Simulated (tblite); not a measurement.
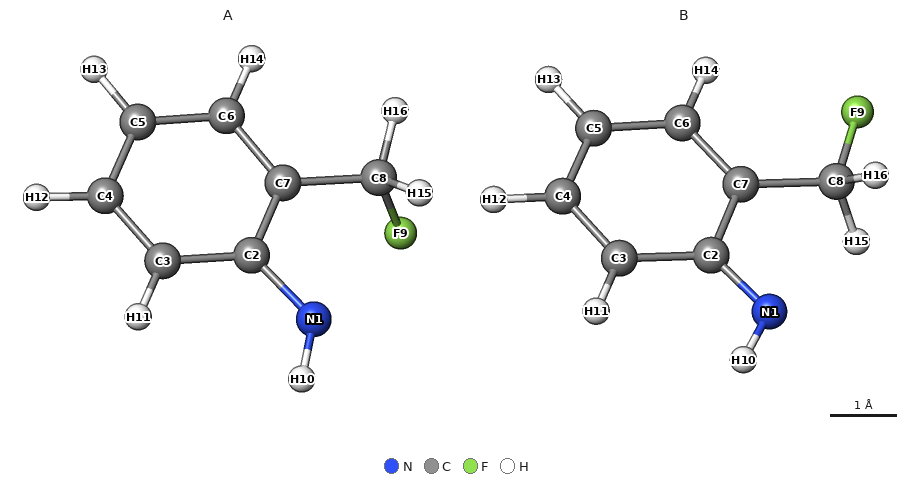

Two geometries of C7H7FN (multiplicity 2), drawn at one scale. One is the start of a relaxation, the other its converged end. Style: ball-and-stick. Shown at a tilt.

These are results of GFN2-xTB geometry optimisation, gas phase (tblite), not measurements. 

Q: Which one is relaxed?

A: Structure B is the relaxed one. The largest move after the best rigid fit is that of F9, 1.86 Å. By element the largest moves are F 1.86 Å, H 1.70 Å, N 0.18 Å, C 0.17 Å. Some distances before and after: N1–C2 1.410 → 1.304 Å, C2–C7 1.383 → 1.441 Å, C2–C3 1.391 → 1.434 Å, C8–F9 1.398 → 1.371 Å. Bond angles that change, for instance: C2–N1–H10 127.3° → 113.2°, F9–C8–H16 103.4° → 107.5°, C3–C4–H12 123.3° → 120.2°. Among other motions, torsion angles change about C7–C8 by about 105°. Over 123 geometry steps the energy falls by 15.4 kcal/mol.

Run time: the GFN2-xTB geometry optimisation behind this (16 atoms in its input) took 0.6 s of wall time on one thread of Arm Neoverse V2, with a peak memory of 0.18 GiB. The host was shared with other jobs, which can slow a run.
